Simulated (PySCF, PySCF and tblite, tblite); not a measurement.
# allyl acetate (C₅H₈O₂): conformers and averaged spectra

Aim: find the conformers of allyl acetate (C₅H₈O₂) (`C=CCOC(C)=O`), weigh them, and average their properties.

Programs: PySCF 2.14.0 with density-fitted response routines of our own, and tblite 0.8.0. All values are computed, except where a source is named. Atoms count from 0 throughout.

### Step 1. The starting structure

15 atoms, charge 0, multiplicity 1; geometry from: MMFF94s geometry.

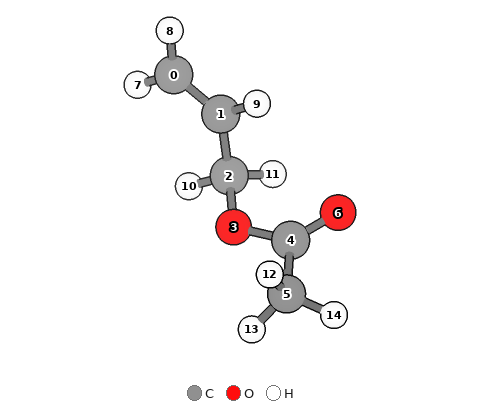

The starting geometry (carbon grey, oxygen red, hydrogen white), atoms numbered.

### Step 2. GFN2-xTB relaxation, conformer 1

Job settings and geometry (Å):

```
{"job": {"xc": "GFN2-xTB", "basis": "xTB", "kind": "relax"}, "charge": 0, "multiplicity": 1}
C     -2.635900     0.519800    -0.791100
C     -1.518700    -0.096700    -0.458300
C     -0.953600    -0.119400     0.928900
O      0.391100     0.369300     0.952500
C      1.369100    -0.507300     0.697400
C      2.710900     0.177000     0.712100
O      1.187600    -1.676300     0.484800
H     -3.222700     1.060500    -0.066700
H     -3.016400     0.499600    -1.797700
H     -0.934000    -0.637200    -1.190200
H     -1.516500     0.532100     1.599800
H     -0.955900    -1.149400     1.309400
H      2.853100     0.681400    -0.272700
H      2.730400     0.948500     1.513300
H      3.505300    -0.580500     0.859600
```

Started as:

```sh
$ OMP_NUM_THREADS=1 python ens_run.py task.json out
```

This one command runs the whole study; its stages follow in the order run.

Standard output:

```text
step      E/eV     max force
  0    -622.86862    0.839
  1    -622.89131    0.411
  2    -622.89926    0.258
  3    -622.90017    0.130
  4    -622.90059    0.082
  5    -622.90065    0.077
  6    -622.90071    0.022
  7    -622.90074    0.016
  8    -622.90075    0.020
  9    -622.90076    0.011
 10    -622.90076    0.005
 11    -622.90077    0.004
 12    -622.90077    0.005
 13    -622.90077    0.003
```

Gain 0.032 eV; displacement 0.01 Å root mean square.

GFN2-xTB relaxation, conformer 2:

Job settings and geometry (Å):

```
{"job": {"xc": "GFN2-xTB", "basis": "xTB", "kind": "relax"}, "charge": 0, "multiplicity": 1}
C     -2.359000     0.863400     0.585600
C     -2.109900    -0.348100     0.084900
C     -0.746900    -0.913000    -0.265600
O      0.271100     0.059800    -0.029300
C      1.518300    -0.391600    -0.322100
C      2.523000     0.678100    -0.041100
O      1.793000    -1.490800    -0.782600
H     -1.575300     1.596200     0.776800
H     -3.380800     1.162300     0.816300
H     -2.944100    -1.032600    -0.063800
H     -0.576200    -1.809000     0.331200
H     -0.765300    -1.179200    -1.330600
H      2.501700     0.930100     1.035300
H      3.531500     0.311500    -0.293200
H      2.314400     1.571000    -0.644200
```

Standard output:

```text
step      E/eV     max force
  0    -622.76545    1.865
  1    -622.83216    1.827
  2    -622.85971    0.482
  3    -622.86494    0.173
  4    -622.86685    0.161
  5    -622.86862    0.168
  6    -622.87032    0.096
  7    -622.87098    0.045
  8    -622.87133    0.046
  9    -622.87168    0.050
 10    -622.87198    0.045
 11    -622.87232    0.055
 12    -622.87267    0.060
 13    -622.87299    0.045
 14    -622.87325    0.048
 15    -622.87349    0.044
 16    -622.87371    0.053
 17    -622.87389    0.041
 18    -622.87403    0.029
 19    -622.87403    0.029
 20    -622.87409    0.022
 21    -622.87420    0.041
 22    -622.87424    0.023
 23    -622.87429    0.034
 24    -622.87446    0.044
 25    -622.87454    0.030
 26    -622.87467    0.029
 27    -622.87477    0.035
 28    -622.87486    0.023
 29    -622.87493    0.020
 30    -622.87502    0.025
 31    -622.87513    0.041
 32    -622.87524    0.042
 33    -622.87533    0.029
 34    -622.87542    0.027
 35    -622.87553    0.044
 36    -622.87566    0.042
 37    -622.87574    0.024
 38    -622.87578    0.014
 39    -622.87580    0.019
 40    -622.87582    0.023
 41    -622.87584    0.017
 42    -622.87586    0.009
 43    -622.87587    0.008
 44    -622.87588    0.009
 45    -622.87588    0.006
 46    -622.87589    0.006
 47    -622.87589    0.005
 48    -622.87589    0.006
 49    -622.87589    0.005
 50    -622.87590    0.003
```

The energy fell by 0.110 eV, and the atoms moved 0.05 Å (root mean square).

### Step 3. Shieldings, conformer 1: PBE0/pcSseg-1 in chloroform

Job settings and geometry (Å):

```
{"job": {"xc": "PBE0", "basis": "pcSseg-1", "solvent": "chloroform", "kind": "nmr", "pop": true}, "charge": 0, "multiplicity": 1}
C     -2.636002     0.519681    -0.791035
C     -1.518968    -0.097024    -0.458034
C     -0.953823    -0.119428     0.929115
O      0.390640     0.370001     0.951859
C      1.368916    -0.506188     0.696870
C      2.710382     0.178428     0.710985
O      1.187875    -1.675571     0.485635
H     -3.223008     1.060273    -0.066728
H     -3.016188     0.500074    -1.797658
H     -0.934135    -0.636753    -1.190344
H     -1.517380     0.531695     1.599975
H     -0.955107    -1.149462     1.309390
H      2.858442     0.671568    -0.247883
H      2.736870     0.931637     1.492582
H      3.495165    -0.557438     0.856194
```

Standard output:

```text
coarse grid: 12568 points
cycle   1  E = -345.1487506529  dE =  1.010e+00  |g| = 8.775e-01  |ddm| = 3.362e+00
cycle   2  E = -344.9154736550  dE =  2.333e-01  |g| = 1.440e+00  |ddm| = 1.375e+00
cycle   3  E = -345.2836562472  dE = -3.682e-01  |g| = 2.209e-01  |ddm| = 9.586e-01
cycle   4  E = -345.2924344725  dE = -8.778e-03  |g| = 6.859e-02  |ddm| = 1.680e-01
cycle   5  E = -345.2931230665  dE = -6.886e-04  |g| = 2.233e-02  |ddm| = 4.407e-02
cycle   6  E = -345.2932277272  dE = -1.047e-04  |g| = 3.509e-03  |ddm| = 1.548e-02
cycle   7  E = -345.2932301663  dE = -2.439e-06  |g| = 1.018e-03  |ddm| = 2.857e-03
final grid: 121432 points
cycle   8  E = -345.3556036977  dE = -2.452e-05  |g| = 1.295e-02  |ddm| = 2.691e-02
cycle   9  E = -345.3555696686  dE =  3.403e-05  |g| = 1.906e-02  |ddm| = 1.814e-02
cycle  10  E = -345.3556350435  dE = -6.537e-05  |g| = 1.764e-03  |ddm| = 1.083e-02
cycle  11  E = -345.3556356345  dE = -5.910e-07  |g| = 3.814e-04  |ddm| = 1.147e-03
cycle  12  E = -345.3556356559  dE = -2.141e-08  |g| = 1.622e-04  |ddm| = 3.160e-04
cycle  13  E = -345.3556356608  dE = -4.920e-09  |g| = 2.218e-05  |ddm| = 1.126e-04
cycle  14  E = -345.3556356609  dE = -9.891e-11  |g| = 6.405e-06  |ddm| = 2.196e-05
converged SCF energy = -345.3556356609

GIAO shielding tensors (ppm)
atom      isotropic    diamagn.    paramagn.     s11        s22        s33       span
  0 C       61.510     253.926    -192.416    -52.529     73.633    163.426    215.955
  1 C       43.889     258.612    -214.724    -77.959     50.953    158.672    236.631
  2 C      117.563     246.496    -128.933     82.934    120.879    148.876     65.942
  3 O      118.656     403.779    -285.123    -60.124    193.808    222.284    282.407
  4 C        7.696     250.977    -243.281    -91.415     40.508     73.994    165.409
  5 C      163.266     248.415     -85.149    141.403    154.035    194.362     52.959
  6 O      -85.259     405.387    -490.645   -361.933   -198.412    304.569    666.502
  7 H       26.014      30.497      -4.482     22.531     25.653     29.858      7.327
  8 H       26.079      29.629      -3.550     23.125     25.317     29.796      6.671
  9 H       25.381      34.085      -8.704     22.376     23.883     29.885      7.508
 10 H       27.531      31.058      -3.526     23.240     27.677     31.677      8.437
 11 H       26.036      30.958      -4.921     22.858     26.612     28.640      5.782
 12 H       29.209      29.028       0.180     26.060     27.603     33.964      7.904
 13 H       29.411      28.272       1.139     25.209     28.994     34.031      8.821
 14 H       29.741      26.816       2.925     25.746     28.099     35.377      9.631
```

Run time: 18 s. Hardware: 1 thread of Arm Neoverse V1, shared host; peak memory 0.85 GiB.

In short: HOMO -7.84 eV, LUMO 0.05 eV; dipole 2.24 D.

### Step 4. Shieldings, conformer 2: PBE0/pcSseg-1 in chloroform

Job settings and geometry (Å):

```
{"job": {"xc": "PBE0", "basis": "pcSseg-1", "solvent": "chloroform", "kind": "nmr", "pop": false}, "charge": 0, "multiplicity": 1}
C     -2.309598     0.862777     0.579212
C     -2.110172    -0.348276     0.096931
C     -0.779539    -0.921256    -0.271491
O      0.265318     0.017059    -0.033106
C      1.504499    -0.388590    -0.327195
C      2.507396     0.694991    -0.029688
O      1.761963    -1.476682    -0.769057
H     -1.491326     1.541648     0.744570
H     -3.295581     1.216508     0.825223
H     -2.931535    -1.031929    -0.069626
H     -0.582893    -1.832968     0.309728
H     -0.768476    -1.208694    -1.332151
H      2.454341     0.956696     1.024198
H      3.505075     0.346576    -0.276998
H      2.266113     1.580132    -0.612983
```

Standard output:

```text
coarse grid: 12568 points
cycle   1  E = -345.1462563298  dE =  1.024e+00  |g| = 8.832e-01  |ddm| = 3.361e+00
cycle   2  E = -344.9097101020  dE =  2.365e-01  |g| = 1.448e+00  |ddm| = 1.416e+00
cycle   3  E = -345.2846690233  dE = -3.750e-01  |g| = 2.136e-01  |ddm| = 9.806e-01
cycle   4  E = -345.2928591252  dE = -8.190e-03  |g| = 6.954e-02  |ddm| = 1.696e-01
cycle   5  E = -345.2935807257  dE = -7.216e-04  |g| = 2.185e-02  |ddm| = 4.506e-02
cycle   6  E = -345.2936809973  dE = -1.003e-04  |g| = 3.444e-03  |ddm| = 1.509e-02
cycle   7  E = -345.2936832826  dE = -2.285e-06  |g| = 1.022e-03  |ddm| = 2.697e-03
final grid: 121432 points
cycle   8  E = -345.3564495752  dE = -2.360e-05  |g| = 1.295e-02  |ddm| = 2.445e-02
cycle   9  E = -345.3564153694  dE =  3.421e-05  |g| = 1.905e-02  |ddm| = 1.815e-02
cycle  10  E = -345.3564808781  dE = -6.551e-05  |g| = 1.977e-03  |ddm| = 1.101e-02
cycle  11  E = -345.3564816149  dE = -7.368e-07  |g| = 3.844e-04  |ddm| = 1.266e-03
cycle  12  E = -345.3564816379  dE = -2.300e-08  |g| = 1.412e-04  |ddm| = 3.131e-04
cycle  13  E = -345.3564816417  dE = -3.793e-09  |g| = 2.171e-05  |ddm| = 1.059e-04
cycle  14  E = -345.3564816418  dE = -9.595e-11  |g| = 6.537e-06  |ddm| = 2.067e-05
converged SCF energy = -345.3564816418

GIAO shielding tensors (ppm)
atom      isotropic    diamagn.    paramagn.     s11        s22        s33       span
  0 C       68.171     255.562    -187.391    -46.309     72.913    177.908    224.217
  1 C       45.737     257.808    -212.071    -75.018     58.027    154.201    229.219
  2 C      118.073     246.805    -128.732    101.026    106.813    146.381     45.355
  3 O      131.766     404.994    -273.228    -54.882    215.128    235.052    289.934
  4 C        8.055     250.100    -242.045    -90.166     41.680     72.651    162.817
  5 C      163.571     248.406     -84.835    141.199    154.380    195.135     53.936
  6 O      -99.232     403.903    -503.136   -378.293   -207.403    287.999    666.292
  7 H       25.840      33.464      -7.624     23.580     23.973     29.966      6.386
  8 H       26.067      28.137      -2.071     23.672     25.258     29.270      5.598
  9 H       25.320      29.382      -4.062     23.625     24.975     27.360      3.735
 10 H       26.892      31.383      -4.492     22.584     26.622     31.469      8.884
 11 H       26.893      31.359      -4.467     22.587     26.619     31.472      8.885
 12 H       29.223      29.028       0.196     25.487     28.400     33.784      8.297
 13 H       29.800      26.881       2.919     25.625     28.234     35.543      9.918
 14 H       29.226      29.018       0.208     25.483     28.412     33.783      8.300
```

Wall time 15 s (1 thread of Arm Neoverse V1, shared host); peak memory 0.87 GiB.

In short: HOMO -7.65 eV, LUMO 0.33 eV; dipole 2.00 D.

(Continued in part 2 of 2.)
